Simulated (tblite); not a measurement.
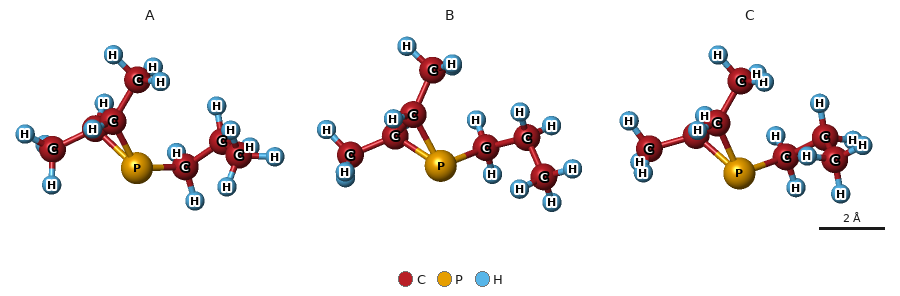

3 geometries from one relaxation of C$_{7}$H$_{15}$P, in shuffled order. A ball-and-stick model, seen from a free direction.

Computed with GFN2-xTB geometry optimisation, gas phase (tblite 0.8.0). 

Q: Order the frames from highest to lowest energy.

A: A, C, B. They are steps 0, 56, 165, at +26.6 kcal/mol, +2.22 kcal/mol relative to the last. Over 165 geometry steps the energy falls by 26.6 kcal/mol. The atom that moves furthest after the best rigid fit is an H atom (1.89 Å). By element the largest moves are H 1.89 Å, C 0.72 Å, P 0.23 Å. Some distances before and after: C–P 1.819 → 1.874 Å, C–H 1.135 → 1.094 Å, C–C 1.492 → 1.527 Å, C–H 1.111 → 1.090 Å. Among the angles between lasting bonds that change: C–P–C 124.9° → 103.2°, C–P–C 112.4° → 100.3°, P–C–C 112.2° → 119.7°. Groups turn about C–C by about 45°, C–P by about 40°, C–C by about 30°.
